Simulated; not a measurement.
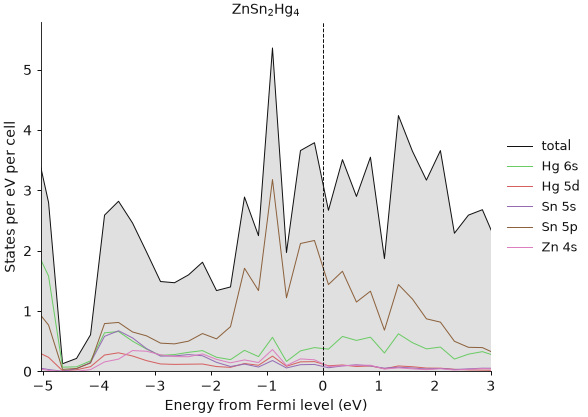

Density of states. Energies are counted from the Fermi level. The partial curves are projected on Löwdin-orthogonalised atomic shells; they sum to less than the total at higher energies, where shells without a projector contribute.

System: ZnSn2Hg4, space group I-4 (No. 82), 7 atoms in the cell, a structure borrowed from another compound.

Computed with an electronic-structure code: DFT with r2SCAN, PAW plane waves, no spin polarisation, 7×7×7 k mesh, 500 eV cutoff, cold smearing of 0.19 eV.

> What is the density of states at the Fermi level?

It is a metal. The density of states at the Fermi level is about 3.2 per eV and cell (mean within 0.25 eV), or 0.46 per atom.

> Which states dominate at the Fermi level?

By projected weight, the states within 0.3 eV of the Fermi level are Sn 5p (70 %) and Hg 6s (15 %); the projections cover about 80 % of the total there.

> Where is the tallest peak in the window, and which states make it?

The tallest peak in the window is at −0.9 eV; by projected weight it is Sn 5p (70 %) and Hg 6s (10 %).

The structure was built from a prototype or by substitution, so it need not be a known phase. The atoms aren't at rest in this cell (largest force 1.9 eV/Å), so the relaxed material can differ. The cell is at 12 GPa in this functional. Spin-orbit coupling is left out, which matters for Hg.

The run behind this (7 atoms in its input) took 3.9 min (wall time) on one thread (processor not recorded). The program was a development build.
